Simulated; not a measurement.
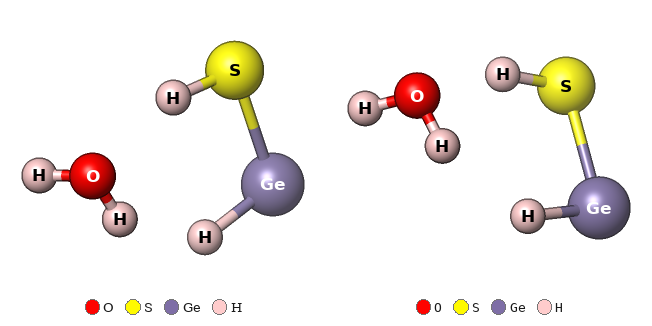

Two views of one molecule.

The geometry was computed by an optimisation with PBE0-D4/def2-TZVP. No frequency run is at hand to confirm it as a minimum.

Describe the molecule.

Formula GeH4OS. Judged by distances it falls into 2 fragments: H2O, GeH2S. This geometry has C1 symmetry. Coordination: 1 O bent; 1 S bent; 1 Ge bent.

Run time: the PBE0-D4/def2-TZVP run behind this (7 atoms in its input) took 30 s of wall time on 2 threads of Arm Neoverse V1. The host was shared with other jobs. The program was a development build.
